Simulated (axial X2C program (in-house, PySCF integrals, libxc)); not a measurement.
## Run report: ThH⁺, relativistic diatomic calculation

ThH⁺, single determinant with Ω = 1. Computed at this level: PBE0, two-component X2C with atomic mean-field Coulomb and Gaunt terms, Th dyall-v3z, H dyall-v3z (cores contracted) (axial X2C program (in-house, PySCF integrals, libxc)).

Input:
```
{"zs": [90, 1], "q": 1, "bas": ["dyall-v3z", "dyall-v3z"], "levels": ["PBE0", "HF", "PBE", "PBEsol"], "cc": false, "r0": 2.07}
```

The line is the task of a batch: nuclear charges, charge, bases, the levels to run, a first guess of the distance and further settings. This report covers PBE0 with spin-orbit coupling. The log is that of the reference distance 1.988 Å, started from orbitals converged before.

Hardware: 1 CPU thread, shared host.

Launched within a batch (the task file carries these settings):
```bash
python <driver script> task.json out
```

Log:
```
two-component X2C + atomic mean field  PBE0
basis functions 244  fitting functions 1036  grid points 5068
iter        total energy     max residual
   1     -26479.841202511     1.75e-05
   2     -26479.841202547     1.24e-05
   3     -26479.841202558     9.56e-06
   4     -26479.841202576     4.53e-06
   5     -26479.841202579     2.01e-06
   6     -26479.841202579     1.38e-06
converged
one-electron -35951.79740309  Coulomb 9942.73445867  exact exchange -114.82746012  xc functional -351.69414870  nuclear repulsion 23.95671478  atomic mean-field constant -28.21336412
```

The points of the curve:

| R (Å) | E (hartree) | dipole (D; origin at the first atom, positive when the second is positive) | highest filled (eV) | lowest empty (eV) |
| --- | --- | --- | --- | --- |
| 1.730 | −26479.824478 | −1.69 | −10.14 | −7.70 |
| 1.809 | −26479.833885 | −1.86 | −10.19 | −7.71 |
| 1.869 | −26479.838163 | −2.00 | −10.24 | −7.72 |
| 1.928 | −26479.840497 | −2.12 | −10.28 | −7.73 |
| 1.988 | −26479.841203 | −2.25 | −10.32 | −7.74 |
| 2.058 | −26479.840335 | −2.39 | −10.35 | −7.76 |
| 2.127 | −26479.837992 | −2.52 | −10.37 | −7.78 |
| 2.217 | −26479.833299 | −2.69 | −10.40 | −7.81 |
| 2.326 | −26479.825670 | −2.87 | −10.43 | −7.86 |
| 2.485 | −26479.812252 | −3.09 | −10.48 | −7.92 |
| 2.704 | −26479.791750 | −3.32 | −10.54 | −8.00 |
| 2.982 | −26479.765695 | −3.35 | −10.56 | −8.06 |

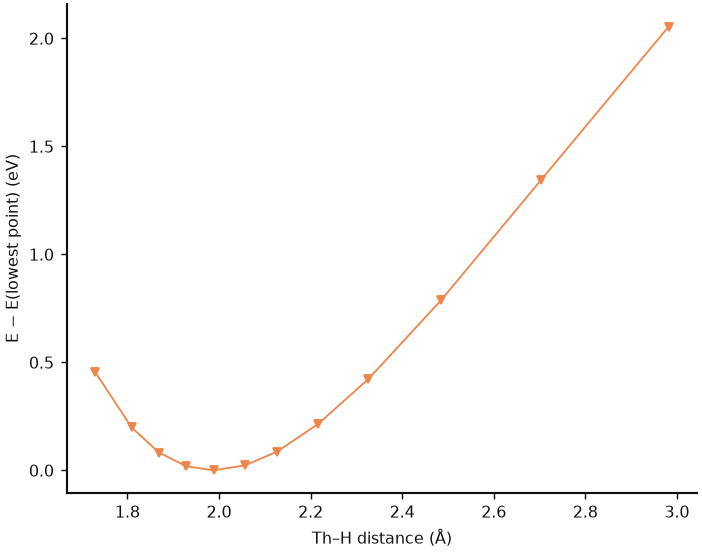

*Energy at 12 bond lengths, for one set of occupations held fixed; the line joins the points.*

A polynomial of degree 6 through 9 points gives rₑ = 1.988 Å, ωₑ = 1673 cm⁻¹, ωₑxₑ = 17 cm⁻¹ and Bₑ = 4.253 cm⁻¹. The minimum lies 3.10 eV below Th⁺ + H, each computed as one determinant at the same level.

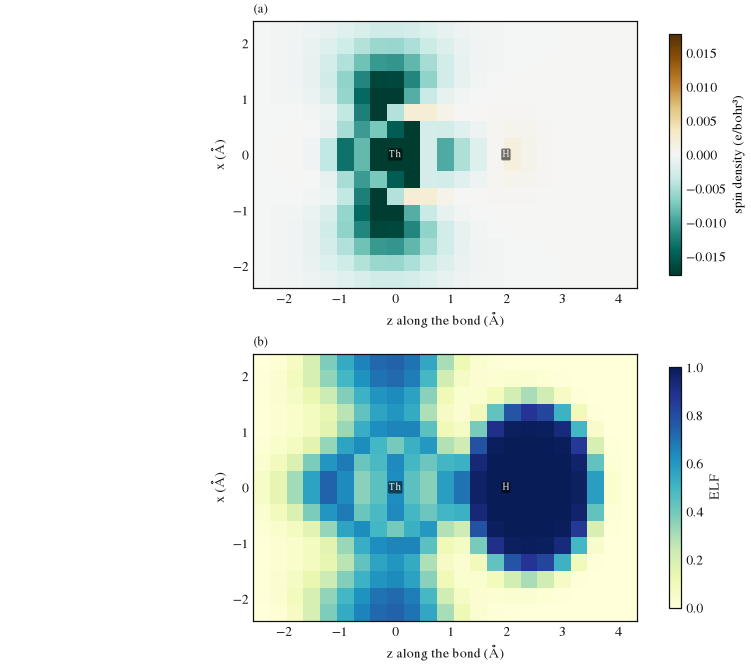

*(a) spin density; (b) electron localisation function, in a plane that holds the axis, at 1.99 Å, on points 0.3 Å apart (one half computed, the other mirrored); the structure near the nuclei is finer than these points.*

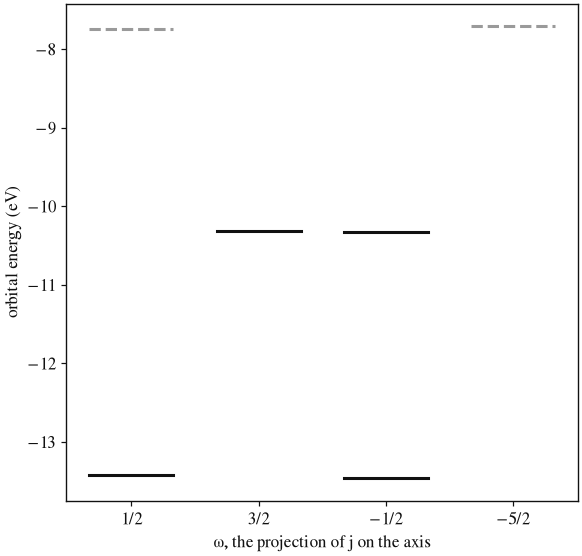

*Orbital energies near the frontier at 1.99 Å, filled (solid) and empty (dashed).*

The highest filled spinor (3/2; 87 % Th d, 12 % Th f) lies at −10.32 eV, the lowest empty one (1/2; 91 % Th d, 4 % Th f) at −7.74 eV.

Key numbers:

| quantity | value |
| --- | --- |
| outcome | converged |
| bond length rₑ | 1.988 Å |
| ωₑ | 1673 cm⁻¹ |
| energy at the minimum | −26479.84120 hartree |
| depth below the fragments | 3.10 eV |
| wall time | 29 s |
